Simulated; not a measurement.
# KBiO3 (model cell, started as cubic perovskite with Bi in the octahedra): following an unstable mode, part 3 of 3

Aim: this structure of KBiO3 (model cell, started as cubic perovskite with Bi in the octahedra) is to be tested for unstable modes, and one is followed downhill.

DFT PBEsol, scalar-relativistic, plane waves, PAW; PAW set soft_1.

So far, highest frequency on the path or at a solved wavevector (cm⁻¹): step 2 (response at finite wavevector) 651. Also lowest frequency on the path (cm⁻¹): step 2 -139.

The structure was built from a prototype and need not be the compound's stable phase.

## (6) Relaxing from the distorted cell

Starting from the lowest point found, all atoms and the cell are let go, so that strain and other modes of the same symmetry can join in.

File input.yaml:

```yaml
crystal:
  lattice:
    - [0.0, -4.2031162942, -4.2031162942]
    - [0.0, -4.2031162942, 4.2031162942]
    - [-8.4062325884, -4.2031162942, 0.0]
  atoms:
    - { symbol: K, position: [0.75, 0.75, 0.5] }
    - { symbol: K, position: [0.25, 0.25, 0.5] }
    - { symbol: K, position: [0.5, 0.5, 0.0] }
    - { symbol: K, position: [0.0, 0.0, 0.0] }
    - { symbol: Bi, position: [0.375, 0.875, 0.25] }
    - { symbol: Bi, position: [0.875, 0.375, 0.25] }
    - { symbol: Bi, position: [0.125, 0.625, 0.75] }
    - { symbol: Bi, position: [0.625, 0.125, 0.75] }
    - { symbol: O, position: [0.6630669933, 0.6630669933, 0.25] }
    - { symbol: O, position: [0.0869330067, 0.0869330067, 0.25] }
    - { symbol: O, position: [0.3369330067, 0.3369330067, 0.75] }
    - { symbol: O, position: [0.9130669933, 0.9130669933, 0.75] }
    - { symbol: O, position: [0.5869330067, 0.1630669933, 0.25] }
    - { symbol: O, position: [0.1630669933, 0.5869330067, 0.25] }
    - { symbol: O, position: [0.4130669933, 0.8369330067, 0.75] }
    - { symbol: O, position: [0.8369330067, 0.4130669933, 0.75] }
    - { symbol: O, position: [0.25, 0.75, 0.5] }
    - { symbol: O, position: [0.75, 0.25, 0.5] }
    - { symbol: O, position: [0.0, 0.5, 0.0] }
    - { symbol: O, position: [0.5, 0.0, 0.0] }
kpoints:
  mp_grid: { grid: [6, 6, 6] }
hamiltonian:
  xc: pbesol
  pseudopotentials: { kind: paw, paw: { folder: soft_1 }, xc_functional: pbe }
scf:
  occupations: { method: methfessel_paxton, width: 0.2 }
output:
  forces: true
  stress: true
  eigenvalues: true
relax:
  adjacent_minimum: "off"
  f_tol: 0.002
  max_steps: 120
  cell: { stress_tol: 0.03 }
```

Command:

```bash
dft run input.yaml --threads 4 --pin off --max-ram 16384MiB --backend cpu --events-out ev --progress --plain --runs-dir out
```

Numbers of over 12 decimals in the logs are rounded to 6 here.

The program printed:

```text
[...]
Crystal: 20 atoms, lattice volume = 297.012 Å³
Basis set: ecut = 420 eV, 5785 PW (Γ), exchange–correlation on 80×80×128 points (8 copies of the dense FFT grid, shifted against one another)
Bands: 104, of which v1, the nominal top of the filled ones, is band 84 counted from 1 (83 counted from 0)
Symmetry: 16 space group operations
[...]
k-points: 30 of 216
[...]
SCF iter   1: F=—  HF=-61769.485696 eV  |F-HF|=—  |Δ(HF+E_count)|=         —  Δρ=6.23e-2  dr2=1.21e1  ethr=3.10e-3  ⟨swp⟩=7.8  Hψ=13969  notcnv=0  defer=123
[...]
SCF iter  11: F=-61764.321940 eV  HF=-61764.321940 eV  |F-HF|=3.42e-8  |Δ(HF+E_count)|=   2.04e-8  S|Δr|=    0.00e0  Δρ=1.43e-6  dr2=4.28e-8  ethr=5.95e-11  ⟨swp⟩=4.0  Hψ=8648  notcnv=0
SCF 1 converged in 11 iterations: F = -61764.321940 eV  dr2 = 4.28e-8
[...]
relax step   1: F+E_penalty+E_count = -61764.32194000 eV  Δ(F+E_penalty+E_count) = +0.000e0 eV  max|allowed force component| = 2.499e-2 eV/Å  Δτ_max = 0.0000 Å  P = -0.741 GPa  Ω = 297.012 Å³  (11 SCF iters, dr2 threshold 1.00e-7 eV, accepted)
Crystal: 20 atoms, lattice volume = 293.961 Å³
Basis set: ecut = 420 eV, 5693 PW (Γ), exchange–correlation on 80×80×128 points (8 copies of the dense FFT grid, shifted against one another)
[...]
SCF iter   5: F=-61764.363309 eV  HF=-61764.363310 eV  |F-HF|=1.67e-6  |Δ(HF+E_count)|=   2.62e-6  S|Δr|=    0.00e0  Δρ=2.28e-5  dr2=1.95e-6  ethr=1.19e-9  ⟨swp⟩=9.4  Hψ=14838  notcnv=0
SCF 2 converged in 5 iterations: F = -61764.363309 eV  dr2 = 1.95e-6
relax step   2: F+E_penalty+E_count = -61764.36330861 eV  Δ(F+E_penalty+E_count) = -4.137e-2 eV  max|allowed force component| = 3.019e-2 eV/Å  Δτ_max = 0.0193 Å  P = +0.131 GPa  Ω = 293.961 Å³  energy of the carried Pulay correction = +5.917e-3 eV  (5 SCF iters, dr2 threshold 2.00e-6 eV, accepted)
Crystal: 20 atoms, lattice volume = 293.806 Å³
Basis set: ecut = 420 eV, 5685 PW (Γ), exchange–correlation on 80×80×128 points (8 copies of the dense FFT grid, shifted against one another)
[...]
SCF iter   6: F=-61764.368676 eV  HF=-61764.368676 eV  |F-HF|=5.16e-8  |Δ(HF+E_count)|=   7.07e-7  S|Δr|=    0.00e0  Δρ=4.90e-6  dr2=6.78e-8  ethr=4.04e-10  ⟨swp⟩=9.9  Hψ=14954  notcnv=0
SCF 3 converged in 6 iterations: F = -61764.368676 eV  dr2 = 6.78e-8
[...]
relax step   3: F+E_penalty+E_count = -61764.36867579 eV  Δ(F+E_penalty+E_count) = -5.367e-3 eV  max|allowed force component| = 1.708e-2 eV/Å  Δτ_max = 0.0199 Å  P = +0.045 GPa  Ω = 293.806 Å³  energy of the carried Pulay correction = +6.218e-3 eV  (6 SCF iters, dr2 threshold 6.78e-7 eV, accepted)
[...]
relax step   4: F+E_penalty+E_count = -61764.36951667 eV  Δ(F+E_penalty+E_count) = -8.409e-4 eV  max|allowed force component| = 1.802e-3 eV/Å  Δτ_max = 0.0109 Å  P = -0.018 GPa  Ω = 293.776 Å³  energy of the carried Pulay correction = +6.277e-3 eV  (7 SCF iters, dr2 threshold 1.82e-8 eV, accepted)
[...]
relax step   5: F+E_penalty+E_count = -61764.36431645 eV  Δ(F+E_penalty+E_count) = +5.200e-3 eV  max|allowed force component| = 1.754e-3 eV/Å  Δτ_max = 0.0000 Å  P = -0.053 GPa  Ω = 293.776 Å³  stress off target by 8.13e-2 GPa  SCF on the basis re-selected at this cell (its energy is not comparable with the rows above)  (7 SCF iters)
[...]
relax step   6: F+E_penalty+E_count = -61764.36482941 eV  Δ(F+E_penalty+E_count) = -5.130e-4 eV  max|allowed force component| = 6.523e-4 eV/Å  Δτ_max = 0.0028 Å  P = +0.002 GPa  Ω = 293.559 Å³  energy of the carried Pulay correction = +4.212e-4 eV  (6 SCF iters, dr2 threshold 1.65e-8 eV, accepted)
[...]
SCF iter   5: F=-61764.364465 eV  HF=-61764.364465 eV  |F-HF|=2.91e-11  |Δ(HF+E_count)|=  4.37e-11  S|Δr|=    0.00e0  Δρ=9.91e-8  dr2=4.33e-11  ethr=1.00e-12  ⟨swp⟩=9.3  Hψ=13215  notcnv=0
SCF 7 converged in 5 iterations: F = -61764.364465 eV  dr2 = 4.33e-11
relax step   7: F+E_penalty+E_count = -61764.36446520 eV  Δ(F+E_penalty+E_count) = +3.642e-4 eV  max|allowed force component| = 6.558e-4 eV/Å  Δτ_max = 0.0000 Å  P = +0.001 GPa  Ω = 293.559 Å³  stress off target by 3.45e-3 GPa  SCF on the basis re-selected at this cell (its energy is not comparable with the rows above)  (5 SCF iters)
[...]
SCF converged after 5 iterations
[...]
Free energy (F): -61764.364465 eV
[...]
Internal energy: -61764.367988 eV  (E = F + TS)
E sigma→0 (E₀):  -61764.365346 eV
Entropy (-TS):   0.003523 eV (0.176 meV/atom)
Fermi energy:    7.185352 eV
[...]
--- Forces (eV/Å), atoms counted from 1 ---
  atom   1  K      0.00000000    -0.00000000     0.00000000
  atom   2  K      0.00000000     0.00000000     0.00000000
  atom   3  K      0.00000000    -0.00000000     0.00000000
  atom   4  K      0.00000000     0.00000000     0.00000000
  atom   5  Bi    -0.00013034     0.00000000     0.00000000
  atom   6  Bi    -0.00013034     0.00000000     0.00000000
  atom   7  Bi     0.00013034    -0.00000000    -0.00000000
  atom   8  Bi     0.00013034     0.00000000    -0.00000000
  atom   9  O     -0.00065577    -0.00036267     0.00000000
  atom  10  O     -0.00065577     0.00036267     0.00000000
  atom  11  O      0.00065577     0.00036267     0.00000000
  atom  12  O      0.00065577    -0.00036267    -0.00000000
  atom  13  O     -0.00065577    -0.00000000     0.00036267
  atom  14  O     -0.00065577     0.00000000    -0.00036267
  atom  15  O      0.00065577     0.00000000    -0.00036267
  atom  16  O      0.00065577    -0.00000000     0.00036267
  atom  17  O     -0.00000000    -0.00000000    -0.00000000
  atom  18  O      0.00000000     0.00000000     0.00000000
  atom  19  O      0.00000000    -0.00000000    -0.00000000
  atom  20  O      0.00000000    -0.00000000     0.00000000
  max |Σ_I F_I| component: 1.11e-17 eV/Å
--- Stress (GPa, compression-positive) ---
        0.003450      -0.000000      -0.000000
       -0.000000      -0.000772      -0.000000
       -0.000000      -0.000000      -0.000772
  P = ⅓ Tr σ = 0.0006 GPa (0.006 kbar)
--- Band table (eV; the first three rows and the last of 30) ---
  k-point 0: bands = [... 80 lower, 6.7083, 6.7712, 6.7712, 6.9480, 7.0522, 9.2446, 11.0477, 11.0518, ... 16 higher]
  k-point 1: bands = [... 80 lower, 6.5296, 6.9183, 6.9721, 6.9721, 7.0921, 8.9146, 10.8777, 11.3394, ... 16 higher]
  k-point 2: bands = [... 80 lower, 6.4318, 6.8125, 7.1470, 7.1470, 7.2217, 8.1825, 10.7872, 11.7899, ... 16 higher]
  k-point 29: bands = [... 80 lower, 6.3398, 6.5724, 6.9939, 7.1294, 8.9566, 9.1239, 9.9364, 10.5284, ... 16 higher]
--- Relaxed structure (5 steps of the walk, 5 accepted, 2 SCFs on fresh bases) ---
  F+E_penalty+E_count = -61764.36446520 eV   max|allowed force component| = 6.558e-4 eV/Å   (the final SCF, on the basis selected at the relaxed cell)
  cell:  # Å, volume = 293.5588 Å³
    - [0, -4.161428, -4.161428]
    - [0, -4.161428, 4.161428]
    - [-8.475795, -4.161428, 0]
  atoms:
    - { symbol: K, position: [0.750000, 0.750000, 0.5] }
    - { symbol: K, position: [0.250000, 0.250000, 0.5] }
    - { symbol: K, position: [0.500000, 0.500000, 0] }
    - { symbol: K, position: [0, 0, 0] }
    - { symbol: Bi, position: [0.374947, 0.874947, 0.250105] }
    - { symbol: Bi, position: [0.874947, 0.374947, 0.250105] }
    - { symbol: Bi, position: [0.125053, 0.625053, 0.749895] }
    - { symbol: Bi, position: [0.625053, 0.125053, 0.749895] }
    - { symbol: O, position: [0.669377, 0.669377, 0.249957] }
    - { symbol: O, position: [0.080666, 0.080666, 0.249957] }
    - { symbol: O, position: [0.330623, 0.330623, 0.750043] }
    - { symbol: O, position: [0.919334, 0.919334, 0.750043] }
    - { symbol: O, position: [0.580666, 0.169377, 0.249957] }
    - { symbol: O, position: [0.169377, 0.580666, 0.249957] }
    - { symbol: O, position: [0.419334, 0.830623, 0.750043] }
    - { symbol: O, position: [0.830623, 0.419334, 0.750043] }
    - { symbol: O, position: [0.250000, 0.750000, 0.5] }
    - { symbol: O, position: [0.750000, 0.250000, 0.5] }
    - { symbol: O, position: [0.0, 0.500000, 0] }
    - { symbol: O, position: [0.500000, 0.0, 0] }
```

Run time: 2.1 min. Hardware: 4 threads of Arm Neoverse V2, shared host; peak memory 1.3 GiB; 8.5 min of CPU time.

Step by step:

```csv
step,energy less that of the first step (eV),largest force component (eV/Å),pressure (GPa),volume (Å³)
1,0.0000,0.0250,-0.74,297.01
2,-0.0414,0.0302,0.13,293.96
3,-0.0467,0.0171,0.05,293.81
4,-0.0476,0.0018,-0.02,293.78
5*,-0.0424,0.0018,-0.05,293.78
6,-0.0429,0.0007,0.00,293.56
7*,-0.0425,0.0007,0.00,293.56
```

Relaxation steps marked * repeat the geometry before them on a plane-wave basis chosen anew for their cell, so energy and pressure can jump there.

The run keeps the 16 symmetry operations that it works with, so distortions that break them were not tested.

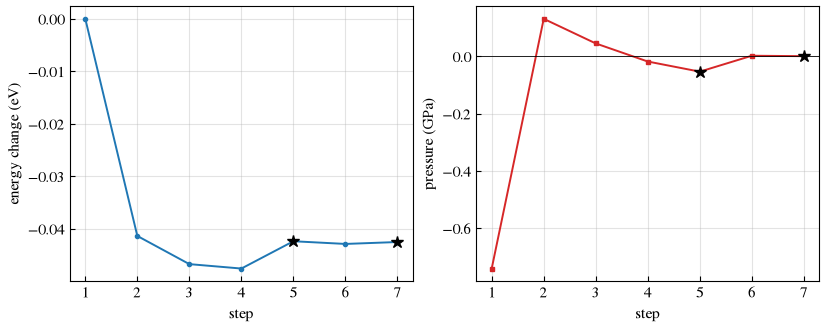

Energy and pressure along the relaxation. Stars mark steps on a basis chosen anew.

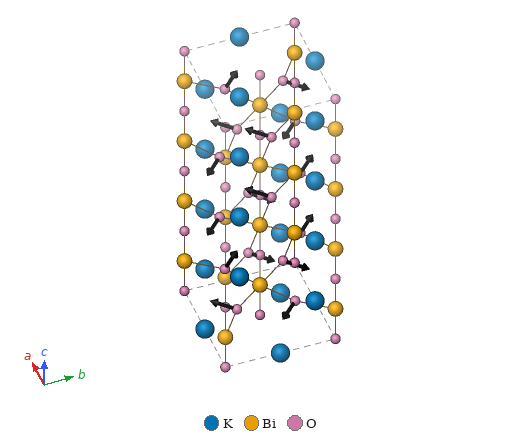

Displacements in the relaxation, exaggerated, measured against the changing cell; the longest in the cell stands for 0.05 Å. Some periodic images of atoms are drawn too.

| conventional cell, symmetrised | before | after | change |
| --- | --- | --- | --- |
| a (Å) | 5.944 | 5.885 | -1.0 % |
| b (Å) | 5.944 | 5.885 | -1.0 % |
| c (Å) | 16.812 | 16.952 | +0.8 % |
| volume (Å³/atom) | 14.85 | 14.68 | -1.2 % |

The atoms that moved most (Å, as changes of fractional coordinates times the final cell):

```csv
atom,dx,dy,dz,length
O11,0.000,0.052,0.000,0.052
O13,0.000,0.000,0.052,0.052
O16,0.000,0.000,0.052,0.052
O14,0.000,0.000,-0.052,0.052
O15,0.000,0.000,-0.052,0.052
O10,0.000,0.052,0.000,0.052
O12,0.000,-0.052,0.000,0.052
O9,0.000,-0.052,0.000,0.052
```

The relaxed structure:

```xyz
20
Lattice="0.0000 -4.1614 -4.1614 0.0000 -4.1614 4.1614 -8.4758 -4.1614 0.0000" Properties=species:S:1:pos:R:3 pbc="T T T"
K    -4.2379   -8.3229    0.0000
K    -4.2379   -4.1614    0.0000
K     0.0000   -4.1614    0.0000
K     0.0000    0.0000    0.0000
Bi   -2.1198   -6.2421    2.0807
Bi   -2.1198   -6.2421   -2.0807
Bi   -6.3560   -6.2421    2.0807
Bi   -6.3560   -6.2421   -2.0807
O    -2.1186   -6.6113    0.0000
O    -2.1186   -1.7116    0.0000
O    -6.3572   -5.8730    0.0000
O    -6.3572  -10.7727    0.0000
O    -2.1186   -4.1614   -1.7116
O    -2.1186   -4.1614    1.7116
O    -6.3572   -8.3229    1.7116
O    -6.3572   -8.3229   -1.7116
O    -4.2379   -6.2421    2.0807
O    -4.2379   -6.2421   -2.0807
O     0.0000   -2.0807    2.0807
O     0.0000   -2.0807   -2.0807
```

This step gave:

* pressure: 6.35e-4 GPa
* volume per atom: 14.68 Å³

The distorted start has space group I4/mcm; the relaxation ends in I4/mcm.

## (7) The phases reached

The phases reached along the modes that were followed are set side by side.

Energies are those of the first relaxation, on the mesh of the frozen mode; space group, volume and gap are those of the last relaxation. Phases, by row:

| mode frozen in | space group | energy from parent (meV/atom) | volume (Å³/atom) | gap on mesh (eV) | lowest zone-centre optical mode (cm⁻¹) | largest shift (Å) |
| --- | --- | --- | --- | --- | --- | --- |
| parent | Pm-3m | 0 | 14.85 | 0 | – | – |
| q = (-0.5, -0.5, -0.5), 139i cm⁻¹ | I4/mcm | -11.21 | 14.68 | 0 | -62 | 0.373 |
| q = (-0.5, -0.5, -0.5), 139i cm⁻¹ | R-3c | -13.62 | 14.67 | 0.141 | 50.9 | 0.32 |
| q = (-0.5, -0.5, -0.5), 139i cm⁻¹ | Imma | -13.25 | 14.67 | 0 | 42.6 | 0.372 |
| q = (0.25, -0.5, -0.5), 138i cm⁻¹ | I4/mcm | -10.36 | 14.68 | 0 | – | 0.369 |

## (8) Outcome

* unstable mode of the parent: q = (0.25, -0.5, -0.5), 138i cm⁻¹
* depth at the lowest point sampled: 8.18 meV/atom
* largest atomic shift at that point: 0.32 Å
* space group reached (within 0.01 Å): I4/mcm
* energy gained over the parent (first relaxation, on the mesh of the frozen mode): 10.4 meV/atom
* volume per atom, phase reached: 14.7 Å³

What this shows: Along this mode the structure falls into I4/mcm, 10.4 meV/atom below the parent. At the parent's cell the well is 8.18 meV/atom deep on the steps tried, with its lowest point at a shift of 0.32 Å. Relaxing atoms and cell changes the gain by +2.18 meV/atom against the lowest step (energies at zero smearing). The modes of the phase reached were not computed on this path. Of the 4 patterns followed to their end from this parent, this one ends 3.26 meV/atom above the lowest, R-3c. Another end point lies within 1 meV/atom; how such a difference moves with mesh and cutoff was not tested. Each path keeps the symmetry of its pattern, so a lower phase may lie along a pattern not tried. With no gap, or one that is small against the smearing, the frequencies hang on the k mesh and the smearing, most of all near Kohn anomalies. Spin-orbit coupling is left out, which can matter for the heavy elements here. The PAW files were made for PBE and serve the other functionals too. A phonon run warned that its eigensolver left some bands unconverged in a pass. The starting cell was built on a prototype and not taken from a measurement, so the phase need not exist.

[Logs are printed without paths, hosts, clocks, repeated set-up lines and the standing remarks that a program may print on its own settings, such as how far it seeks lower states.]

[Hosts, paths, dates, database ids (printed as entryN), source tags and the programs' standing remarks are cut or masked in the printed files.]
